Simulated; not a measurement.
## AlNH3Cl: molecular dynamics (part 1 of 4)

The run: molecular dynamics of AlNH3Cl. Method and program: RKS LDA/def2-SVP.

It belongs to a series of runs on one base structure; here: dynamics from the highest image of the converged band. Figures and captions count atoms from 1; the log counts them from 0 in places.

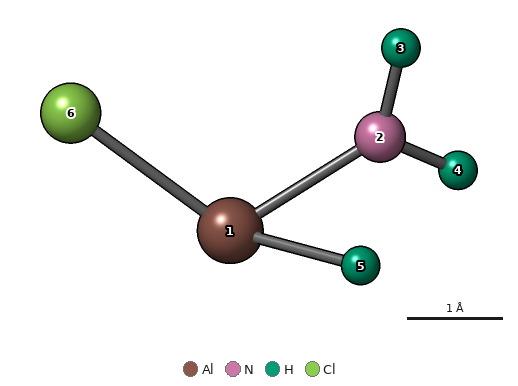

*The input geometry (ball-and-stick view, seen at a tilt; atoms are numbered from 1 in the order of the input). Sticks mark near contacts.*

Bond lengths as drawn: Al–Cl 2.12 Å, Al–H 1.71 Å, Al–N 1.88 Å and H–N 1.03 to 1.04 Å.

## Input
```yaml
crystal:
  periodic: [false, false, false]
  atoms:
    - { symbol: Al, position_ang: [0.426338, 0.539791, -0.242342] }
    - { symbol: "N", position_ang: [0.989591, -0.025663, 1.462228] }
    - { symbol: H, position_ang: [0.576737, -0.614792, 2.215187] }
    - { symbol: H, position_ang: [1.79056, 0.505755, 1.842108] }
    - { symbol: H, position_ang: [1.780917, -0.407184, 0.213701] }
    - { symbol: Cl, position_ang: [-1.609241, 0.002094, -0.519483] }
basis:
  gaussian: { orbitals: def2-SVP }
hamiltonian:
  xc: lda
md:
  timestep: 0.5
  n_steps: 200
  ensemble: nve
  temperature: 100.0
  initial_velocities: maxwell_boltzmann
  seed: 7440
```

Hardware: 1 thread of Arm Neoverse V1, 24 GiB of memory available, shared host.

Run as:
```bash
dft run input.yaml --threads 1 --pin off --max-ram 2048MiB --backend cpu --events-out ev --progress --plain --runs-dir out
```

## The program's output
```
Engine: dft, aarch64-unknown-linux-gnu
Functional definition: SPW92
  exchange = slater_x
  correlation = pw_c
734 factors; their error is unknown
mean field evaluation 1: about -20558.2871 eV, gradient 6.9e1 eV
mean field evaluation 2: about -20487.2529 eV, gradient 1.5e2 eV
mean field evaluation 4: about -20567.8731 eV, gradient 2.2e1 eV
mean field evaluation 8: about -20569.6154 eV, gradient 2.9e-1 eV
mean field evaluation 16: about -20569.5745 eV, gradient 8.8e-5 eV
mean field -20569.57454650 eV, -755.9179220253 hartree, gradient 3.6e-5 eV, S^2 0.000000; 0 other end points of the search recorded, 0 dependent functions left out
the calculation of the forces begins
reference -20569.57457867 eV, -755.9179232076 hartree; 20, 20 occupied and 45, 45 virtual orbitals, 734 factors
md step     0: t =     0.00 fs  T =   100.0 K  F+E_penalty+E_count = -20569.57454650 eV  E_kin = 0.051704 eV  conserved = -20569.52284250 eV  (28 SCF iters)
these checks for a lower state are left out or cut short: starts, cluster_reference, orbital_swaps, neighbouring_geometries, increment
734 factors; their error is unknown
mean field -20569.57388910 eV, -755.9178978666 hartree, gradient 1.2e-5 eV, S^2 0.000000; 0 other end points of the search recorded, 0 dependent functions left out
the calculation of the forces begins
reference -20569.57392132 eV, -755.9178990504 hartree; 20, 20 occupied and 45, 45 virtual orbitals, 734 factors
md step     1: t =     0.50 fs  T =    98.7 K  F+E_penalty+E_count = -20569.57388910 eV  E_kin = 0.051053 eV  conserved = -20569.52283620 eV  (30 SCF iters)
[... from here on the SCF iterations and repeated set-up lines of each step are left out, up to the last step ...]
md step     2: t =     1.00 fs  T =    95.1 K  F+E_penalty+E_count = -20569.57201010 eV  E_kin = 0.049191 eV  conserved = -20569.52281899 eV  (30 SCF iters)
md step     3: t =     1.50 fs  T =    89.7 K  F+E_penalty+E_count = -20569.56917992 eV  E_kin = 0.046385 eV  conserved = -20569.52279526 eV  (29 SCF iters)
md step     4: t =     2.00 fs  T =    83.2 K  F+E_penalty+E_count = -20569.56577240 eV  E_kin = 0.043002 eV  conserved = -20569.52277058 eV  (29 SCF iters)
md step     5: t =     2.50 fs  T =    76.3 K  F+E_penalty+E_count = -20569.56217718 eV  E_kin = 0.039428 eV  conserved = -20569.52274968 eV  (30 SCF iters)
md step     6: t =     3.00 fs  T =    69.6 K  F+E_penalty+E_count = -20569.55872427 eV  E_kin = 0.035989 eV  conserved = -20569.52273528 eV  (30 SCF iters)
md step     7: t =     3.50 fs  T =    63.7 K  F+E_penalty+E_count = -20569.55564434 eV  E_kin = 0.032918 eV  conserved = -20569.52272674 eV  (29 SCF iters)
md step     8: t =     4.00 fs  T =    58.7 K  F+E_penalty+E_count = -20569.55307681 eV  E_kin = 0.030356 eV  conserved = -20569.52272116 eV  (30 SCF iters)
md step     9: t =     4.50 fs  T =    54.9 K  F+E_penalty+E_count = -20569.55111453 eV  E_kin = 0.028400 eV  conserved = -20569.52271470 eV  (30 SCF iters)
md step    10: t =     5.00 fs  T =    52.5 K  F+E_penalty+E_count = -20569.54986307 eV  E_kin = 0.027159 eV  conserved = -20569.52270438 eV  (30 SCF iters)
md step    11: t =     5.50 fs  T =    51.8 K  F+E_penalty+E_count = -20569.54948790 eV  E_kin = 0.026799 eV  conserved = -20569.52268915 eV  (30 SCF iters)
md step    12: t =     6.00 fs  T =    53.3 K  F+E_penalty+E_count = -20569.55023029 eV  E_kin = 0.027560 eV  conserved = -20569.52267037 eV  (30 SCF iters)
md step    13: t =     6.50 fs  T =    57.5 K  F+E_penalty+E_count = -20569.55238607 eV  E_kin = 0.029735 eV  conserved = -20569.52265111 eV  (30 SCF iters)
md step    14: t =     7.00 fs  T =    65.0 K  F+E_penalty+E_count = -20569.55625730 eV  E_kin = 0.033623 eV  conserved = -20569.52263475 eV  (30 SCF iters)
md step    15: t =     7.50 fs  T =    76.4 K  F+E_penalty+E_count = -20569.56209994 eV  E_kin = 0.039477 eV  conserved = -20569.52262315 eV  (31 SCF iters)
md step    16: t =     8.00 fs  T =    91.8 K  F+E_penalty+E_count = -20569.57009540 eV  E_kin = 0.047480 eV  conserved = -20569.52261518 eV  (31 SCF iters)
md step    17: t =     8.50 fs  T =   111.7 K  F+E_penalty+E_count = -20569.58036869 eV  E_kin = 0.057762 eV  conserved = -20569.52260631 eV  (31 SCF iters)
md step    18: t =     9.00 fs  T =   136.3 K  F+E_penalty+E_count = -20569.59305973 eV  E_kin = 0.070470 eV  conserved = -20569.52258939 eV  (28 SCF iters)
md step    19: t =     9.50 fs  T =   166.1 K  F+E_penalty+E_count = -20569.60843544 eV  E_kin = 0.085879 eV  conserved = -20569.52255660 eV  (30 SCF iters)
md step    20: t =    10.00 fs  T =   202.1 K  F+E_penalty+E_count = -20569.62701349 eV  E_kin = 0.104512 eV  conserved = -20569.52250165 eV  (30 SCF iters)
md step    21: t =    10.50 fs  T =   246.1 K  F+E_penalty+E_count = -20569.64966407 eV  E_kin = 0.127243 eV  conserved = -20569.52242109 eV  (30 SCF iters)
md step    22: t =    11.00 fs  T =   300.5 K  F+E_penalty+E_count = -20569.67766419 eV  E_kin = 0.155347 eV  conserved = -20569.52231751 eV  (30 SCF iters)
md step    23: t =    11.50 fs  T =   368.4 K  F+E_penalty+E_count = -20569.71267733 eV  E_kin = 0.190478 eV  conserved = -20569.52219979 eV  (30 SCF iters)
md step    24: t =    12.00 fs  T =   453.6 K  F+E_penalty+E_count = -20569.75663619 eV  E_kin = 0.234547 eV  conserved = -20569.52208888 eV  (29 SCF iters)
md step    25: t =    12.50 fs  T =   559.8 K  F+E_penalty+E_count = -20569.81146025 eV  E_kin = 0.289432 eV  conserved = -20569.52202827 eV  (28 SCF iters)
md step    26: t =    13.00 fs  T =   689.2 K  F+E_penalty+E_count = -20569.87846401 eV  E_kin = 0.356361 eV  conserved = -20569.52210264 eV  (28 SCF iters)
md step    27: t =    13.50 fs  T =   840.8 K  F+E_penalty+E_count = -20569.95720816 eV  E_kin = 0.434750 eV  conserved = -20569.52245848 eV  (28 SCF iters)
md step    28: t =    14.00 fs  T =  1006.2 K  F+E_penalty+E_count = -20570.04354898 eV  E_kin = 0.520253 eV  conserved = -20569.52329638 eV  (29 SCF iters)
md step    29: t =    14.50 fs  T =  1165.0 K  F+E_penalty+E_count = -20570.12709697 eV  E_kin = 0.602333 eV  conserved = -20569.52476350 eV  (28 SCF iters)
md step    30: t =    15.00 fs  T =  1282.6 K  F+E_penalty+E_count = -20570.18980880 eV  E_kin = 0.663176 eV  conserved = -20569.52663311 eV  (29 SCF iters)
md step    31: t =    15.50 fs  T =  1319.8 K  F+E_penalty+E_count = -20570.21026251 eV  E_kin = 0.682410 eV  conserved = -20569.52785269 eV  (28 SCF iters)
md step    32: t =    16.00 fs  T =  1262.2 K  F+E_penalty+E_count = -20570.17926383 eV  E_kin = 0.652602 eV  conserved = -20569.52666145 eV  (27 SCF iters)
md step    33: t =    16.50 fs  T =  1161.3 K  F+E_penalty+E_count = -20570.12294596 eV  E_kin = 0.600419 eV  conserved = -20569.52252682 eV  (27 SCF iters)
md step    34: t =    17.00 fs  T =  1134.8 K  F+E_penalty+E_count = -20570.10542623 eV  E_kin = 0.586722 eV  conserved = -20569.51870465 eV  (27 SCF iters)
md step    35: t =    17.50 fs  T =  1279.0 K  F+E_penalty+E_count = -20570.18101294 eV  E_kin = 0.661270 eV  conserved = -20569.51974313 eV  (27 SCF iters)
md step    36: t =    18.00 fs  T =  1565.2 K  F+E_penalty+E_count = -20570.33417314 eV  E_kin = 0.809276 eV  conserved = -20569.52489683 eV  (28 SCF iters)
md step    37: t =    18.50 fs  T =  1858.3 K  F+E_penalty+E_count = -20570.48999546 eV  E_kin = 0.960806 eV  conserved = -20569.52918955 eV  (28 SCF iters)
md step    38: t =    19.00 fs  T =  2033.9 K  F+E_penalty+E_count = -20570.58166702 eV  E_kin = 1.051601 eV  conserved = -20569.53006584 eV  (27 SCF iters)
md step    39: t =    19.50 fs  T =  2052.3 K  F+E_penalty+E_count = -20570.58962742 eV  E_kin = 1.061120 eV  conserved = -20569.52850760 eV  (28 SCF iters)
md step    40: t =    20.00 fs  T =  1944.5 K  F+E_penalty+E_count = -20570.53164217 eV  E_kin = 1.005381 eV  conserved = -20569.52626077 eV  (28 SCF iters)
md step    41: t =    20.50 fs  T =  1768.1 K  F+E_penalty+E_count = -20570.43848543 eV  E_kin = 0.914169 eV  conserved = -20569.52431595 eV  (28 SCF iters)
md step    42: t =    21.00 fs  T =  1577.3 K  F+E_penalty+E_count = -20570.33849138 eV  E_kin = 0.815552 eV  conserved = -20569.52293893 eV  (29 SCF iters)
md step    43: t =    21.50 fs  T =  1412.8 K  F+E_penalty+E_count = -20570.25253495 eV  E_kin = 0.730472 eV  conserved = -20569.52206261 eV  (29 SCF iters)
md step    44: t =    22.00 fs  T =  1301.2 K  F+E_penalty+E_count = -20570.19433699 eV  E_kin = 0.672793 eV  conserved = -20569.52154446 eV  (29 SCF iters)
md step    45: t =    22.50 fs  T =  1259.0 K  F+E_penalty+E_count = -20570.17224415 eV  E_kin = 0.650972 eV  conserved = -20569.52127259 eV  (29 SCF iters)
md step    46: t =    23.00 fs  T =  1294.9 K  F+E_penalty+E_count = -20570.19073845 eV  E_kin = 0.669538 eV  conserved = -20569.52120031 eV  (29 SCF iters)
md step    47: t =    23.50 fs  T =  1411.3 K  F+E_penalty+E_count = -20570.25106356 eV  E_kin = 0.729707 eV  conserved = -20569.52135685 eV  (28 SCF iters)
md step    48: t =    24.00 fs  T =  1603.2 K  F+E_penalty+E_count = -20570.35076648 eV  E_kin = 0.828911 eV  conserved = -20569.52185502 eV  (28 SCF iters)
md step    49: t =    24.50 fs  T =  1855.1 K  F+E_penalty+E_count = -20570.48205658 eV  E_kin = 0.959163 eV  conserved = -20569.52289368 eV  (28 SCF iters)
md step    50: t =    25.00 fs  T =  2135.8 K  F+E_penalty+E_count = -20570.62903930 eV  E_kin = 1.104315 eV  conserved = -20569.52472386 eV  (29 SCF iters)
md step    51: t =    25.50 fs  T =  2392.6 K  F+E_penalty+E_count = -20570.76456498 eV  E_kin = 1.237083 eV  conserved = -20569.52748187 eV  (27 SCF iters)
md step    52: t =    26.00 fs  T =  2550.8 K  F+E_penalty+E_count = -20570.84956665 eV  E_kin = 1.318852 eV  conserved = -20569.53071479 eV  (27 SCF iters)
md step    53: t =    26.50 fs  T =  2532.7 K  F+E_penalty+E_count = -20570.84211387 eV  E_kin = 1.309520 eV  conserved = -20569.53259355 eV  (27 SCF iters)
md step    54: t =    27.00 fs  T =  2313.7 K  F+E_penalty+E_count = -20570.72625086 eV  E_kin = 1.196282 eV  conserved = -20569.52996862 eV  (27 SCF iters)
md step    55: t =    27.50 fs  T =  1997.1 K  F+E_penalty+E_count = -20570.55466260 eV  E_kin = 1.032600 eV  conserved = -20569.52206267 eV  (27 SCF iters)
md step    56: t =    28.00 fs  T =  1806.6 K  F+E_penalty+E_count = -20570.44972814 eV  E_kin = 0.934064 eV  conserved = -20569.51566463 eV  (27 SCF iters)
md step    57: t =    28.50 fs  T =  1904.5 K  F+E_penalty+E_count = -20570.50342244 eV  E_kin = 0.984704 eV  conserved = -20569.51871871 eV  (27 SCF iters)
md step    58: t =    29.00 fs  T =  2214.0 K  F+E_penalty+E_count = -20570.67206681 eV  E_kin = 1.144717 eV  conserved = -20569.52734946 eV  (27 SCF iters)
md step    59: t =    29.50 fs  T =  2503.8 K  F+E_penalty+E_count = -20570.82704211 eV  E_kin = 1.294561 eV  conserved = -20569.53248071 eV  (27 SCF iters)
md step    60: t =    30.00 fs  T =  2608.8 K  F+E_penalty+E_count = -20570.88089352 eV  E_kin = 1.348872 eV  conserved = -20569.53202123 eV  (27 SCF iters)
md step    61: t =    30.50 fs  T =  2510.8 K  F+E_penalty+E_count = -20570.82706100 eV  E_kin = 1.298172 eV  conserved = -20569.52888862 eV  (27 SCF iters)
md step    62: t =    31.00 fs  T =  2279.1 K  F+E_penalty+E_count = -20570.70409404 eV  E_kin = 1.178411 eV  conserved = -20569.52568339 eV  (28 SCF iters)
md step    63: t =    31.50 fs  T =  1998.9 K  F+E_penalty+E_count = -20570.55691992 eV  E_kin = 1.033531 eV  conserved = -20569.52338861 eV  (28 SCF iters)
md step    64: t =    32.00 fs  T =  1736.2 K  F+E_penalty+E_count = -20570.41970353 eV  E_kin = 0.897671 eV  conserved = -20569.52203269 eV  (28 SCF iters)
md step    65: t =    32.50 fs  T =  1532.2 K  F+E_penalty+E_count = -20570.31356165 eV  E_kin = 0.792222 eV  conserved = -20569.52133971 eV  (29 SCF iters)
md step    66: t =    33.00 fs  T =  1409.4 K  F+E_penalty+E_count = -20570.24975212 eV  E_kin = 0.728710 eV  conserved = -20569.52104247 eV  (29 SCF iters)
md step    67: t =    33.50 fs  T =  1377.6 K  F+E_penalty+E_count = -20570.23328924 eV  E_kin = 0.712294 eV  conserved = -20569.52099540 eV  (29 SCF iters)
md step    68: t =    34.00 fs  T =  1438.6 K  F+E_penalty+E_count = -20570.26500555 eV  E_kin = 0.743803 eV  conserved = -20569.52120221 eV  (29 SCF iters)
md step    69: t =    34.50 fs  T =  1585.4 K  F+E_penalty+E_count = -20570.34150689 eV  E_kin = 0.819697 eV  conserved = -20569.52181002 eV  (28 SCF iters)
md step    70: t =    35.00 fs  T =  1798.7 K  F+E_penalty+E_count = -20570.45309034 eV  E_kin = 0.930010 eV  conserved = -20569.52308053 eV  (29 SCF iters)
md step    71: t =    35.50 fs  T =  2040.3 K  F+E_penalty+E_count = -20570.58018739 eV  E_kin = 1.054895 eV  conserved = -20569.52529275 eV  (28 SCF iters)
md step    72: t =    36.00 fs  T =  2246.7 K  F+E_penalty+E_count = -20570.69009144 eV  E_kin = 1.161645 eV  conserved = -20569.52844692 eV  (28 SCF iters)
md step    73: t =    36.50 fs  T =  2334.8 K  F+E_penalty+E_count = -20570.73878285 eV  E_kin = 1.207176 eV  conserved = -20569.53160706 eV  (27 SCF iters)
md step    74: t =    37.00 fs  T =  2234.2 K  F+E_penalty+E_count = -20570.68734796 eV  E_kin = 1.155146 eV  conserved = -20569.53220202 eV  (27 SCF iters)
md step    75: t =    37.50 fs  T =  1959.1 K  F+E_penalty+E_count = -20570.54022422 eV  E_kin = 1.012914 eV  conserved = -20569.52731019 eV  (27 SCF iters)
md step    76: t =    38.00 fs  T =  1667.1 K  F+E_penalty+E_count = -20570.38097618 eV  E_kin = 0.861967 eV  conserved = -20569.51900868 eV  (27 SCF iters)
md step    77: t =    38.50 fs  T =  1579.5 K  F+E_penalty+E_count = -20570.33293217 eV  E_kin = 0.816670 eV  conserved = -20569.51626205 eV  (27 SCF iters)
md step    78: t =    39.00 fs  T =  1764.4 K  F+E_penalty+E_count = -20570.43494570 eV  E_kin = 0.912264 eV  conserved = -20569.52268133 eV  (27 SCF iters)
md step    79: t =    39.50 fs  T =  2058.1 K  F+E_penalty+E_count = -20570.59436945 eV  E_kin = 1.064126 eV  conserved = -20569.53024341 eV  (27 SCF iters)
md step    80: t =    40.00 fs  T =  2245.9 K  F+E_penalty+E_count = -20570.69361944 eV  E_kin = 1.161217 eV  conserved = -20569.53240285 eV  (27 SCF iters)
md step    81: t =    40.50 fs  T =  2237.6 K  F+E_penalty+E_count = -20570.68715141 eV  E_kin = 1.156935 eV  conserved = -20569.53021601 eV  (27 SCF iters)
md step    82: t =    41.00 fs  T =  2068.0 K  F+E_penalty+E_count = -20570.59622447 eV  E_kin = 1.069262 eV  conserved = -20569.52696260 eV  (27 SCF iters)
md step    83: t =    41.50 fs  T =  1817.1 K  F+E_penalty+E_count = -20570.46395573 eV  E_kin = 0.939526 eV  conserved = -20569.52443018 eV  (27 SCF iters)
md step    84: t =    42.00 fs  T =  1554.9 K  F+E_penalty+E_count = -20570.32684481 eV  E_kin = 0.803939 eV  conserved = -20569.52290545 eV  (28 SCF iters)
md step    85: t =    42.50 fs  T =  1326.8 K  F+E_penalty+E_count = -20570.20807325 eV  E_kin = 0.686005 eV  conserved = -20569.52206802 eV  (28 SCF iters)
md step    86: t =    43.00 fs  T =  1159.1 K  F+E_penalty+E_count = -20570.12088530 eV  E_kin = 0.599311 eV  conserved = -20569.52157383 eV  (28 SCF iters)
md step    87: t =    43.50 fs  T =  1067.5 K  F+E_penalty+E_count = -20570.07318575 eV  E_kin = 0.551924 eV  conserved = -20569.52126182 eV  (28 SCF iters)
md step    88: t =    44.00 fs  T =  1061.1 K  F+E_penalty+E_count = -20570.06981184 eV  E_kin = 0.548650 eV  conserved = -20569.52116196 eV  (28 SCF iters)
md step    89: t =    44.50 fs  T =  1142.3 K  F+E_penalty+E_count = -20570.11207020 eV  E_kin = 0.590625 eV  conserved = -20569.52144550 eV  (28 SCF iters)
md step    90: t =    45.00 fs  T =  1301.3 K  F+E_penalty+E_count = -20570.19521407 eV  E_kin = 0.672838 eV  conserved = -20569.52237633 eV  (28 SCF iters)
md step    91: t =    45.50 fs  T =  1509.5 K  F+E_penalty+E_count = -20570.30470109 eV  E_kin = 0.780459 eV  conserved = -20569.52424177 eV  (28 SCF iters)
md step    92: t =    46.00 fs  T =  1712.5 K  F+E_penalty+E_count = -20570.41256702 eV  E_kin = 0.885420 eV  conserved = -20569.52714724 eV  (28 SCF iters)
md step    93: t =    46.50 fs  T =  1831.4 K  F+E_penalty+E_count = -20570.47740464 eV  E_kin = 0.946907 eV  conserved = -20569.53049741 eV  (29 SCF iters)
md step    94: t =    47.00 fs  T =  1786.1 K  F+E_penalty+E_count = -20570.45573718 eV  E_kin = 0.923492 eV  conserved = -20569.53224488 eV  (27 SCF iters)
md step    95: t =    47.50 fs  T =  1556.2 K  F+E_penalty+E_count = -20570.33391612 eV  E_kin = 0.804629 eV  conserved = -20569.52928740 eV  (27 SCF iters)
md step    96: t =    48.00 fs  T =  1253.0 K  F+E_penalty+E_count = -20570.16942181 eV  E_kin = 0.647844 eV  conserved = -20569.52157786 eV  (27 SCF iters)
md step    97: t =    48.50 fs  T =  1093.0 K  F+E_penalty+E_count = -20570.08150232 eV  E_kin = 0.565126 eV  conserved = -20569.51637642 eV  (27 SCF iters)
md step    98: t =    49.00 fs  T =  1209.7 K  F+E_penalty+E_count = -20570.14568509 eV  E_kin = 0.625474 eV  conserved = -20569.52021093 eV  (27 SCF iters)
md step    99: t =    49.50 fs  T =  1506.8 K  F+E_penalty+E_count = -20570.30706835 eV  E_kin = 0.779072 eV  conserved = -20569.52799593 eV  (27 SCF iters)
md step   100: t =    50.00 fs  T =  1771.0 K  F+E_penalty+E_count = -20570.44740731 eV  E_kin = 0.915690 eV  conserved = -20569.53171735 eV  (27 SCF iters)
md step   101: t =    50.50 fs  T =  1872.6 K  F+E_penalty+E_count = -20570.49881745 eV  E_kin = 0.968234 eV  conserved = -20569.53058335 eV  (28 SCF iters)
md step   102: t =    51.00 fs  T =  1812.9 K  F+E_penalty+E_count = -20570.46507658 eV  E_kin = 0.937323 eV  conserved = -20569.52775313 eV  (27 SCF iters)
md step   103: t =    51.50 fs  T =  1654.6 K  F+E_penalty+E_count = -20570.38091662 eV  E_kin = 0.855497 eV  conserved = -20569.52541999 eV  (28 SCF iters)
md step   104: t =    52.00 fs  T =  1459.4 K  F+E_penalty+E_count = -20570.27857051 eV  E_kin = 0.754562 eV  conserved = -20569.52400873 eV  (28 SCF iters)
md step   105: t =    52.50 fs  T =  1268.1 K  F+E_penalty+E_count = -20570.17881492 eV  E_kin = 0.655662 eV  conserved = -20569.52315339 eV  (28 SCF iters)
md step   106: t =    53.00 fs  T =  1106.8 K  F+E_penalty+E_count = -20570.09474210 eV  E_kin = 0.572251 eV  conserved = -20569.52249141 eV  (28 SCF iters)
md step   107: t =    53.50 fs  T =   995.3 K  F+E_penalty+E_count = -20570.03654933 eV  E_kin = 0.514634 eV  conserved = -20569.52191543 eV  (28 SCF iters)
```

Cost: the LDA/def2-SVP dynamics run behind this (6 atoms in its input) took 2.9 min (wall time) on one thread of Arm Neoverse V1. The machine was shared, and the program was a development build.
